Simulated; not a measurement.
Input file:

```
crystal:
  periodic: [false, false, false]
  atoms:
    - {symbol: C, position_ang: [0.261791, -0.408446, -1.120984]}
    - {symbol: C, position_ang: [0.464802, -0.174118, -2.306984]}
    - {symbol: Al, position_ang: [-0.036356, -0.796073, 0.728855]}
    - {symbol: O, position_ang: [-1.125848, 0.141650, 1.637826]}
    - {symbol: H, position_ang: [-1.641137, 0.886889, 1.317384]}
    - {symbol: H, position_ang: [0.686938, -1.966285, 1.487783]}
    - {symbol: H, position_ang: [0.643459, 0.031272, -3.348649]}
basis:
  gaussian:
    orbitals: def2-TZVPD
hamiltonian:
  xc: pbe0
output: {forces: true, orbitals: {seedname: orbitals}}
```

Launched as:

```sh
dft run input.yaml --threads 1 --pin off --max-ram 2610MiB --events-out events.jsonl --progress --plain --runs-dir runs
```

Geometry: r2SCAN-D4/def2-SVP.

The calculation used an electronic-structure code, isolated molecule in a Gaussian basis; Kohn-Sham density functional theory, functional PBE0.

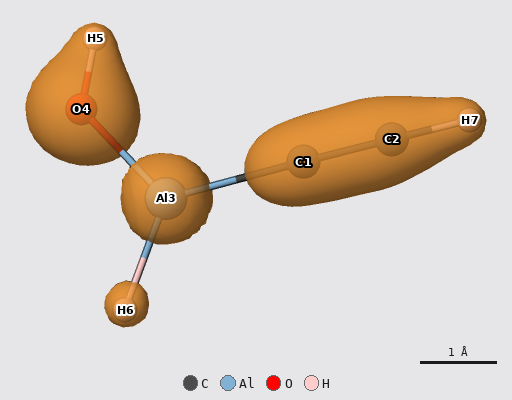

C₂H₃AlO. Isosurface of the total electron density at 1 e/Å³ (orange), seen at a tilt.

Q: Which contacts does the surface bridge?

A: At this value the surface falls into four separate pieces. It bridges the sampled C–C (1.23 Å) and O–H (0.96 Å) contacts, where the density stays above the isovalue. It is pinched off along the sampled Al–O (1.70 Å) and C–Al (1.91 Å) contacts. On the grid the lowest density along these lines, outside the cores, is 2.7 e/Å³ (C–C, 1.23 Å), 0.77 e/Å³ (Al–O, 1.70 Å), 0.63 e/Å³ (C–Al, 1.91 Å) and 2.4 e/Å³ (O–H, 0.96 Å).

Run time: the run behind this (7 atoms in its input) took 5.4 s (wall time) on one thread of Intel Xeon Platinum 8488C (Sapphire Rapids). The host was shared, and the program was a development build.
